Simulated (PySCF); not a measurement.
**C5H7FN (doublet): density, localisation and related maps**

```xyz
14

C     3.0868   -0.0753    1.0666
C     2.0145    0.2170    0.2947
F     2.2499    1.0034   -0.8133
N     0.7943   -0.1987    0.5394
C    -0.2411    0.1074   -0.2427
C    -1.4844   -0.3527    0.0616
C    -2.6928   -0.0676   -0.7409
H     4.0620    0.2952    0.8135
H     2.9593   -0.6835    1.9396
H    -0.1023    0.7280   -1.1308
H    -1.5999   -0.9647    0.9443
H    -3.1449   -0.9998   -1.0840
H    -3.4411    0.4375   -0.1275
H    -2.4609    0.5535   -1.6025
```

Geometry: GFN2-xTB.

All numbers below come from UKS B3LYP, pcH-1 on C F H N, non-relativistic, mean-field spin-orbit, GIAO in PySCF.

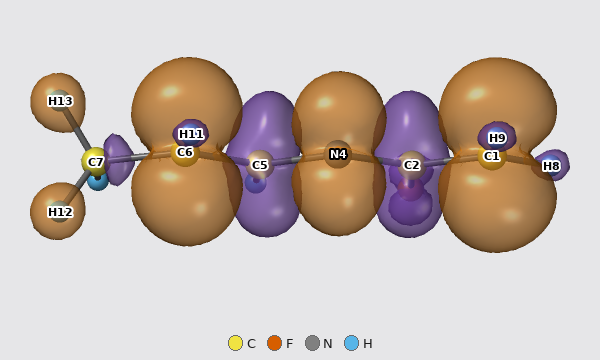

Figure 1. Isosurfaces of the spin density at +0.015 (orange) and −0.015 e/Å³ (purple), seen from one side.

Q: Which atoms carry the spin?

A: The unpaired spin (1 electron) lies mostly on C1 (about 0.4), C6 (about 0.3) and N4 (about 0.3), in electrons by Hirshfeld's partition.

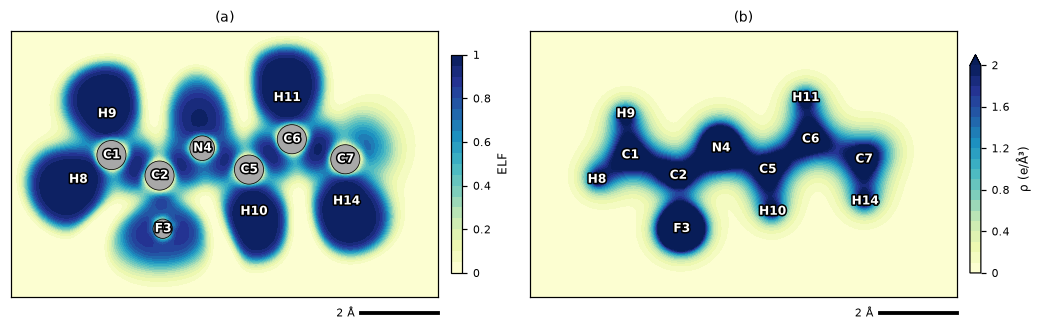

Figure 2. (a) electron localisation function; (b) electron density on the plane of atoms C5, C6 and C7. Grey discs cover the atomic cores in the ELF map.

Q: What does the map show?

A: The plane passes through C, F, N and H nuclei.
C–N (1.31 Å): the density is about 2.6 e/Å³ at the midpoint; the ELF peaks at about 0.90 between the atoms: a covalent bond.
C–C (1.35 Å): ρ at the midpoint is about 2.3 e/Å³; the ELF peaks at about 0.95 between the atoms: localised, covalent bonding.
C–F (1.38 Å): ρ at the midpoint is about 2.1 e/Å³, with its minimum of 1.6 e/Å³ about 0.5 Å from C; the ELF peaks at about 0.85 between the atoms, as expected for a polar covalent bond.
C–H (1.07 Å): ρ at the midpoint is about 2.1 e/Å³; the ELF climbs to about 1 towards the hydrogen, as it does in any bond to H: an ordinary covalent bond to hydrogen.
C–C (1.48 Å): ρ is about 1.8 e/Å³ halfway; the ELF peaks at about 0.95 between the atoms, as expected for localised, covalent bonding.
The ELF also peaks beside F3 and N4, away from the bonds: non-bonding electrons, paired or unpaired.

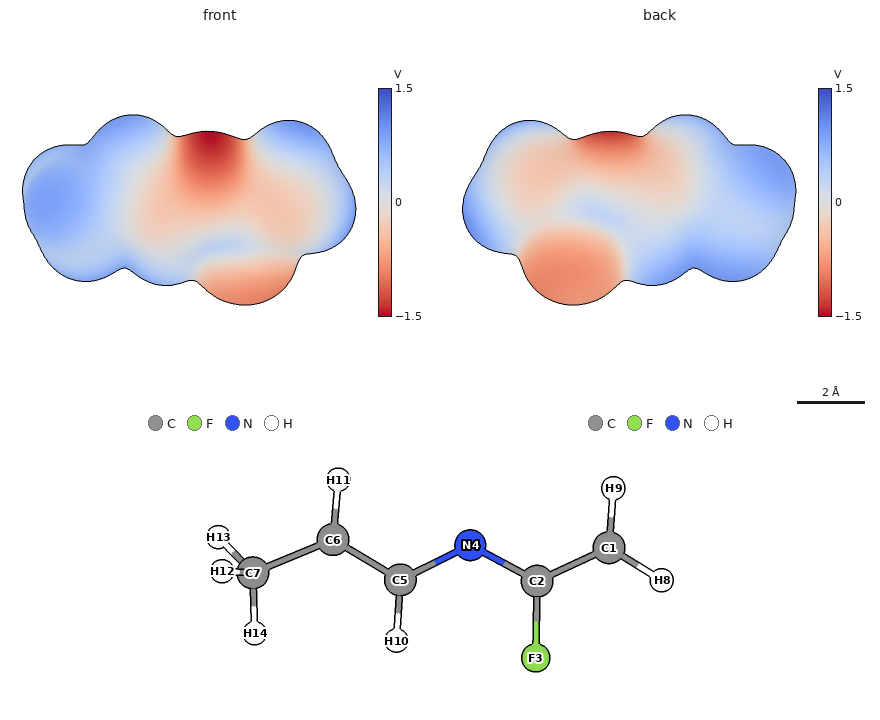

Figure 3. The electrostatic potential painted on the density surface at 0.002 e/bohr³, seen from the front and from behind; red is negative and blue positive. The bare structure is drawn below in the same view.

Q: Where is the surface potential most negative and most positive?

A: The most negative region (about −1.4 V) lies over N4, the most positive (about +0.9 V) over H8, H9 and H14. N4 is a likely acceptor of a hydrogen bond.

Time and hardware: the PySCF run behind this (14 atoms in its input) took 42 s of wall time on one thread of Arm Neoverse V2, with a peak memory of 0.86 GiB. The host was shared with other jobs, which can slow a run.
